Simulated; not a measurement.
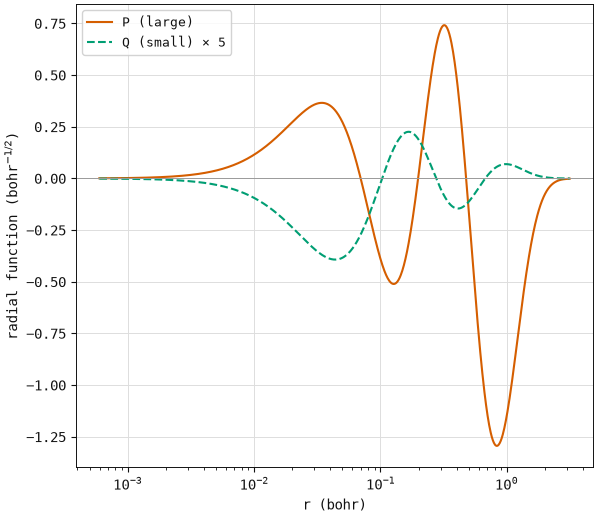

The polonium ion Po¹⁴⁺; electrons: [Xe] 4f14 5d2 (5d3/2: 2). Computed with the in-house radial solver: Dirac Kohn-Sham, BLYP, spin-unpolarised, spherical densities, finite nucleus.

The plot shows the large and small radial components of one occupied spinor.

Which spinor (n, l, j) is it?

Answer. It is 5p3/2. The spinor has κ = −2: the large component has l = 1 and 3 radial nodes (r = 0.0698, 0.198 and 0.476 bohr), the small one has l = 2. The small component carries 0.071 % of the norm; ⟨r⟩ = 0.879 bohr and the eigenvalue is −342.2 eV. The nodes of P give n − l − 1 and its extent picks the shell; Q has as many nodes as P for κ < 0 and one more for κ > 0.

Timing: the run behind this took 0.16 s on one thread (processor not recorded).
